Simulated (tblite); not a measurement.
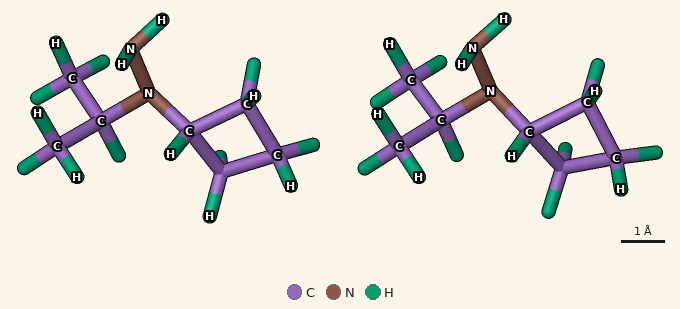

Two geometries of C₇H₁₆N₂, drawn at one scale. One is the start of a relaxation, the other its converged end. A stick model, seen at a tilt.

These are results of tblite 0.8.0, GFN2-xTB geometry optimisation, gas phase, not measurements. 

Question: Which geometry has the lower energy?

Answer: The left one is the relaxed one. The energy falls by 0.372 eV in 63 geometry steps. The atom that moves furthest after the best rigid fit is an H atom (0.28 Å). By element the largest moves are H 0.28 Å, C 0.13 Å, N 0.08 Å. Among the contacts that change: N–N 1.462 → 1.418 Å, C–N 1.490 → 1.461 Å, C–N 1.474 → 1.447 Å, C–C 1.561 → 1.542 Å. Among the angles between lasting bonds that change: N–C–C 110.3° → 116.4°, N–C–H 117.9° → 112.4°, N–C–C 109.5° → 114.9°. The run took 0.5 s on 1 thread of Arm Neoverse V1, with other jobs on the host.
